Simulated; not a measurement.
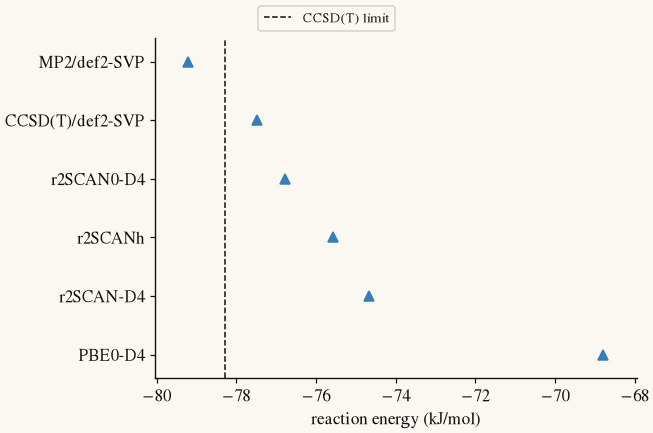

Electronic reaction energy of CH₇BSi (BC[SiH3]) + AsH₃O (O[AsH2]) → SiAsH₅O ([SiH3]O[AsH2]) + CH₅B (BC) (SMILES in brackets) at several levels (functionals in def2-TZVPP unless a basis is named), isolated molecules at PBE0-D4 triple-zeta geometries, minima by their frequencies, no zero-point or thermal terms. The line is frozen-core CCSD(T) at the basis limit (MP2 extrapolated from triple and quadruple zeta, plus CCSD(T) less MP2 in a smaller set). No dispersion term is added to r2SCANh. The distance of MP2/def2-SVP and CCSD(T)/def2-SVP to the limit includes basis error.

**What do zero-point energy and temperature add?**

Zero-point change −2.3 kJ/mol; at 298.15 K and 1 bar the CCSD(T) limit plus thermal terms gives an enthalpy of reaction of −79.3 and a free energy of −84.6 kJ/mol (harmonic PBE0-D4 modes, ideal gas).

**Which level comes closest to the line (CCSD(T) limit), and which misses most?**

Closest CCSD(T)/def2-SVP (−77.5 kJ/mol), against −78.3 kJ/mol; farthest PBE0-D4 (−68.8 kJ/mol).

Known limits of this run: no scalar relativity up to krypton; outer-core shells are correlated without core-valence functions, which makes the correlated values less sure.
